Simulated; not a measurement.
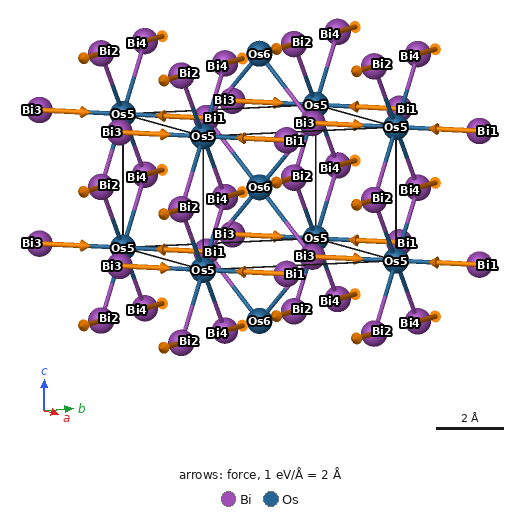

Starting geometry of solid Bi2Os (built on the rutile_136 type) (coarse preliminary run) with the computed forces as orange arrows. The picture is a ball-and-stick view of the cell of the calculation, seen slightly off an axis.

Case: rutile type (P4_2/mnm, No. 136).

All numbers below come from an electronic-structure code, DFT PBE, scalar-relativistic, plane waves, PAW.

Input file:
```yaml
crystal:
  lattice:
    - [6.2745014373, 0.0, 0.0]
    - [0.0, 6.2745014373, 0.0]
    - [0.0, 0.0, 4.0414126585]
  atoms:
    - { symbol: Bi, position: [0.306, 0.306, 0.0] }
    - { symbol: Bi, position: [0.194, 0.806, 0.5] }
    - { symbol: Bi, position: [0.694, 0.694, 0.0] }
    - { symbol: Bi, position: [0.806, 0.194, 0.5] }
    - { symbol: Os, position: [0.0, 0.0, 0.0] }
    - { symbol: Os, position: [0.5, 0.5, 0.5] }
basis:
  ecutwfc: 420
kpoints:
  mp_grid: { grid: [4, 4, 4] }
hamiltonian:
  xc: pbe
scf:
  occupations: { method: gaussian, width: 0.1 }
  lower_state_search: "off"
output:
  forces: true
  stress: true
  eigenvalues: true
relax:
  adjacent_minimum: "off"
  f_tol: 0.04
  max_steps: 70
  cell: { stress_tol: 0.4 }
```

Command:
```bash
dft run input.yaml --threads 1 --pin off --max-ram 2560MiB --backend cpu --events-out ev --progress --plain --runs-dir out
```

> What follows when this structure is relaxed?

It isn't relaxed: the largest force vector, on Bi atoms, is 0.84 eV/Å. The atoms end up moving mostly along the starting forces (cosine between the two patterns 1.00). Over 3 accepted moves (4 points after the start) the energy falls by 0.304 eV per cell of the calculation. The largest force component goes from 0.59 to 0.00033 eV/Å. Pressure: 7.24 GPa at the start and 0.19 GPa at the end. The SCF was repeated once at an unchanged geometry on a basis and grid sized afresh for the cell, which shifted the energy by 2.5 meV per cell of the calculation at most. The largest moves relative to the cell, 0.031 Å, are those of Bi1, Bi2, Bi3 and Bi4. Bi2 goes along [1 −1 0]. Os stays in place. The volume changes by +6.0 %, with a = b 6.275 → 6.341 Å (+1.1 %), c 4.041 → 4.195 Å (+3.8 %). Among the contacts that change: Bi1–Os6 2.655 → 2.745 Å. The space group stays P4_2/mnm (No. 136).

Limits of the set-up: the k-point mesh is coarse for a cell with partly filled bands.

The PBE cell relaxation behind this (6 atoms in its input) took 27 s of wall time on one thread of Intel Xeon 6975P-C (Granite Rapids), with a peak memory of 0.53 GiB. The host was shared, so the time is rough. The program was a development build.
